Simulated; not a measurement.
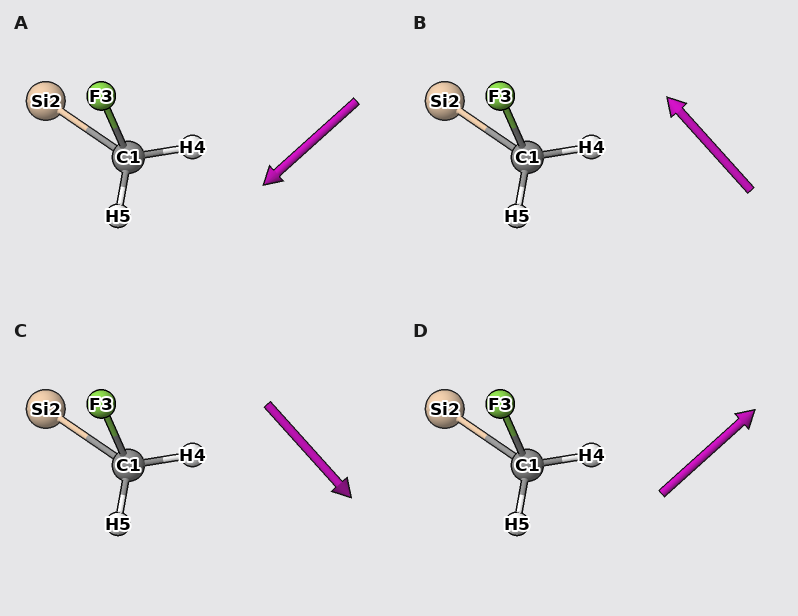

The same molecule four times, each with an arrow. The species is neutral and a spin doublet. The geometry was computed by an optimisation with PBE-D4/def2-SVP. No frequency run is at hand to confirm it as a minimum. Method: UKS PBE-D4/def2-SVP.

Question: Which arrow points along the dipole moment, from the negative to the positive end?

Answer: C. The dipole moment is 1.86 D; it points from the side of Si2 to the side of H4, H5 (the outermost atoms at the two ends).

Time and hardware: the run behind this (5 atoms in its input) needed 10 s on 2 threads of Arm Neoverse V2. The host was shared, so the time is rough. The program was a development build.
